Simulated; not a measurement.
# CdAu: single-point calculation

- system: CdAu (P6₃/mmc, 4 atoms in the cell)
- method: DFT, PBE, plane waves, PAW, no spin polarisation

The structure was made by swapping elements on the sites of another compound; it need not be a known phase. Figures and captions count atoms from 1; the log counts them from 0 in places.

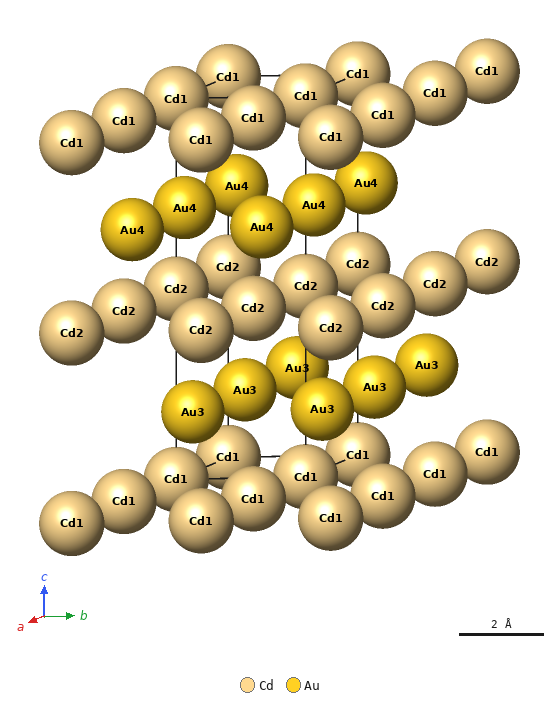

**Figure 1.** The structure (spheres-only view of the cell of the calculation, repeated 3 × 2 × 1, seen slightly off an axis; atoms are numbered from 1 in the order of the input).

## The input
```yaml
crystal:
  lattice:
    - [3.1200036039, 0.0, 0.0]
    - [-1.5600018019, 2.7020023808, 0.0]
    - [0.0, 0.0, 9.2810179765]
  atoms:
    - { symbol: Cd, position: [0.0, 0.0, 0.0] }
    - { symbol: Cd, position: [0.0, 0.0, 0.5] }
    - { symbol: Au, position: [0.3333333333, 0.6666666667, 0.25] }
    - { symbol: Au, position: [0.6666666667, 0.3333333333, 0.75] }
basis:
  ecutwfc: "500 eV"
kpoints:
  mp_grid: { grid: [12, 12, 6] }
hamiltonian:
  xc: pbe
scf:
  occupations: { method: methfessel_paxton, width: 0.025 }
output:
  forces: true
  eigenvalues: true
  stress: true
```

Machine: 1 thread of Arm Neoverse V2, 24 GiB of memory available, shared host.

Run as:
```bash
dft run input.yaml --threads 1 --pin off --max-ram 2560MiB --backend cpu --events-out ev --progress --plain --runs-dir out
```

## The program's output
```
Engine: dft, aarch64-unknown-linux-gnu
Pseudopotentials: kind: paw
Pseudopotential: Cd, paw, valence charge 20, recommended cutoff 420 eV (normal), Cd.paw
Pseudopotential: Au, paw, valence charge 19, recommended cutoff 420 eV (normal), Au.paw
Functional definition: PBE
  parameter kappa = 0.804
  parameter beta = 0.06672455060314922
  exchange = pbe_x(kappa = kappa, mu = beta*pi^2/3)
  correlation = pbe_c(beta = beta)
Crystal: 4 atoms, lattice volume = 78.241 Å³
Basis set: ecut = 500 eV, 1989 PW (Γ), exchange–correlation on 48×48×144 points (8 copies of the dense FFT grid, shifted against one another)
Bands: 47, of which v1, the nominal top of the filled ones, is band 39 counted from 1 (38 counted from 0)
Symmetry: 24 space group operations
Space group: P63/mmc (ITA 194), of the structure as read, at distance tolerance 4.3e-5 Å
k-points: 76 of 864
Non-local potential: Cd, projectors of the file, l = 0: 3, l = 1: 2, l = 2: 2, l = 3: 1
Non-local potential: Au, projectors of the file, l = 0: 3, l = 1: 2, l = 2: 2, l = 3: 1
PAW form: soft (Blöchl's): semilocal exchange-correlation on the pseudo side does not see the compensation charge
PAW one-centre angular grid: Cd, 590 points (default); XC on 64 Gauss nodes
PAW one-centre angular grid: Au, 590 points (default); XC on 64 Gauss nodes
Initial density: superposition of atomic densities (neutral atoms: chi_scale 0, normalization atom), corrected by the library's trained network
Initial wavefunctions: pseudopotential atomic-orbital guess
Functional: x = pbe(κ = 0.804, μ = 0.2195149727645171), c = pbe(β = 0.06672455060314922)
SCF iter   1: F=—  HF=-42807.977509 eV  |F-HF|=—  |Δ(HF+E_count)|=         —  Δρ=2.03e-3  dr2=3.05e-3  ethr=1.77e-3  ⟨swp⟩=6.1  Hψ=12363  notcnv=0  defer=8
preconditioner: auto → Kerker (q_TF=auto, 2.727 Å⁻¹)  [metal: Δε(μ)=0.006 eV  Ē_g=11.870 eV  σ=0.025 eV  W_gap=0.21  n_scr=38 (ndim 8)  ℏωp=28.5 eV  f_vac=0.000  D(μ)=4.87/eV (n_scr^D=50)]
SCF iter   2: F=—  HF=-42807.979023 eV  |F-HF|=—  |Δ(HF+E_count)|=   1.51e-3  S|Δr|=    0.00e0  Δρ=1.14e-3  dr2=1.28e-3  ethr=3.91e-6  ⟨swp⟩=2.2  Hψ=5743  notcnv=0  defer=137
SCF iter   3: F=—  HF=-42807.978857 eV  |F-HF|=—  |Δ(HF+E_count)|=   1.65e-4  S|Δr|=    0.00e0  Δρ=3.80e-4  dr2=2.77e-4  ethr=1.64e-6  ⟨swp⟩=1.9  Hψ=3894  notcnv=0  defer=137
SCF iter   4: F=—  HF=-42807.978790 eV  |F-HF|=—  |Δ(HF+E_count)|=   6.73e-5  S|Δr|=    0.00e0  Δρ=9.60e-5  dr2=1.29e-5  ethr=3.56e-7  ⟨swp⟩=2.0  Hψ=4271  notcnv=0  defer=70
automatic band count: iteration 4 solves 46 bands in place of 47: the levels show a gap, and the empty bands left out lie too high to hold charge; the band table lists the bands solved (type scf.n_extra_bands for more)
SCF iter   5: F=—  HF=-42807.978824 eV  |F-HF|=—  |Δ(HF+E_count)|=   3.38e-5  S|Δr|=    0.00e0  Δρ=4.08e-5  dr2=8.78e-7  ethr=1.65e-8  ⟨swp⟩=5.7  Hψ=11591  notcnv=0  defer=173
automatic band count: iteration 5 solves 47 bands in place of 46: the levels no longer show a gap clear of their residuals, so the SCF keeps every band
SCF iter   6: F=-42807.978824 eV  HF=-42807.978824 eV  |F-HF|=2.05e-8  |Δ(HF+E_count)|=   8.35e-8  S|Δr|=    0.00e0  Δρ=1.01e-5  dr2=4.34e-8  ethr=1.28e-10  ⟨swp⟩=7.7  Hψ=18142  notcnv=0
SCF 1 converged in 6 iterations: F = -42807.978824 eV  dr2 = 4.34e-8
  greatest PAW one-centre occupation: 1.000 electrons in one spin orbital (limit 2), on the Au atom at site 3 (counted from 0), in its partial waves of l = 0
SCF converged after 6 iterations
Stability not checked: this state was not tested for a lower state beside it, because cold or Methfessel-Paxton smearing, or corrected tetrahedra, fill the levels in a way that the test cannot read (fill_not_monotonic; see scf.lower_state_search)
Free energy (F): -42807.978824 eV
Harris-Foulkes:  -42807.978824 eV  (|F-HF|=2.05e-8)
Internal energy: -42807.978469 eV  (E = F + TS)
E sigma→0 (E₀):  -42807.978735 eV
Entropy (-TS):   -0.000355 eV (-0.089 meV/atom)
Fermi energy:    16.963070 eV
Step filling:    the computed levels leave a gap of 0.0063 eV = 0.3 smearing widths at the electron count; against every level under it full and every level over it empty, smearing changes F+E_penalty+E_count by -0.204 meV and its σ→0 estimate by -0.115 meV
--- Per-component energies (eV) ---
  E_band       = -1246.687690
  E_kinetic    = 2218.469255
  E_local      = -9360.536092  (includes V_loc(G=0)·N_el)
  E_nonlocal   = 212.200799
  E_hartree    = 4239.010830
  E_xc         = -810.141779
  E_vxc        = -994.603416  (∫ρ·V_xc dr)
  E_paw        = -27577.686645  (= ΣΔE_a)
  E_vpaw       = -1800.227788  (= ΣTr[D̂ρ^β])
  E_aug_tail   = 0.001538  (compensation charges beyond the density's cutoff)
  E_ewald      = -11729.296376
  E_smearing   = -0.000355  (= −TS)
  E_closure    = 0.000000  (closes the sum)
  Σ components = -42807.978824   (vs F -42807.978824, Δ=0.00e0)
--- Forces (eV/Å), atoms counted from 1 ---
  atom   1  Cd     0.00000000     0.00000000    -0.00000000
  atom   2  Cd     0.00000000    -0.00000000     0.00000000
  atom   3  Au     0.00000000     0.00000000     0.00000000
  atom   4  Au    -0.00000000    -0.00000000    -0.00000000
  max |Σ_I F_I| component: 2.78e-17 eV/Å
--- Stress (GPa, compression-positive) ---
        0.051918      -0.000000      -0.000000
       -0.000000       0.051918      -0.000000
       -0.000000      -0.000000      -0.083817
  P = ⅓ Tr σ = 0.0067 GPa (0.067 kbar)
--- Band table (eV; the first three rows and the last of 76) ---
  k-point 0: bands = ["-88.5880", "-88.5880", "-85.9420", "-85.9420", "-46.9950", "-46.9950", "-46.9950", "-46.9950", "-46.9647", "-46.9644", "-40.1090", "-40.1083", "-39.9624", "-39.9624", "-39.9624", "-39.9624", "7.5407", "7.6297", "7.7762", "7.9131", "7.9131", "7.9491", "7.9491", "8.3827", "8.3827", "8.3957", "8.3957", "9.6143", "10.1912", "11.5580", "12.2541", "12.6814", "12.6814", "12.7925", "12.7925", "13.4603", "13.4603", "13.6424", "13.6424", "15.9051", "18.8246", "26.9280", "27.6067", "29.7531", "29.9074", "30.3055", "30.3055"]
  k-point 1: bands = ["-88.5880", "-88.5880", "-85.9420", "-85.9420", "-46.9950", "-46.9950", "-46.9950", "-46.9950", "-46.9647", "-46.9644", "-40.1090", "-40.1084", "-39.9624", "-39.9624", "-39.9624", "-39.9624", "7.5481", "7.6241", "7.8365", "7.9157", "7.9157", "7.9468", "7.9468", "8.3833", "8.3833", "8.3945", "8.3945", "9.2367", "10.5757", "11.5352", "12.3722", "12.6884", "12.6884", "12.7844", "12.7844", "13.4731", "13.4731", "13.6307", "13.6307", "15.3964", "19.4400", "25.5207", "28.9411", "29.8563", "29.9301", "30.3285", "30.3286"]
  k-point 2: bands = ["-88.5880", "-88.5880", "-85.9420", "-85.9420", "-46.9950", "-46.9950", "-46.9950", "-46.9950", "-46.9646", "-46.9645", "-40.1089", "-40.1085", "-39.9624", "-39.9624", "-39.9624", "-39.9624", "7.5658", "7.6087", "7.9226", "7.9226", "7.9407", "7.9407", "8.0196", "8.3850", "8.3850", "8.3916", "8.3916", "8.7386", "11.0347", "11.4617", "12.7076", "12.7076", "12.7628", "12.7628", "12.7801", "13.5077", "13.5077", "13.5985", "13.5985", "14.4433", "20.7196", "23.8478", "29.7027", "29.9433", "30.3963", "30.3964", "30.6414"]
  k-point 75: bands = ["-88.5855", "-88.5855", "-85.9399", "-85.9399", "-47.0153", "-47.0153", "-47.0152", "-47.0152", "-46.9611", "-46.9611", "-40.1009", "-40.1009", "-40.0077", "-40.0077", "-40.0074", "-40.0074", "7.7497", "7.7497", "7.9705", "7.9705", "8.0677", "8.0677", "8.1034", "8.1034", "8.1930", "8.1930", "12.1736", "12.1736", "12.3283", "12.3283", "12.5708", "12.5708", "12.7729", "12.7729", "13.2349", "13.2349", "17.3726", "17.3726", "17.8124", "17.8124", "18.0119", "18.0119", "22.0232", "22.0232", "22.0745", "22.0745", "22.2760"]
```

## Summary

```csv
quantity,value
outcome,converged
space group (tolerance 0.01 Å),P6₃/mmc (194)
electrons treated,78
free energy,−42807.9788 eV
Fermi energy,16.963 eV
gap on the k-point mesh,none (metallic)
pressure,0.01 GPa
largest force (length of the vector),under 0.001 eV/Å
wall time,13 s
peak memory,0.51 GiB
```

Settings chosen away from the usual ones: scf.occupations.method set to methfessel_paxton (from gaussian); scf.occupations.width set to 0.025 (from 0.1); basis.ecutwfc set to 500 eV (from 420). Spin–orbit coupling is left out, which matters for Au.
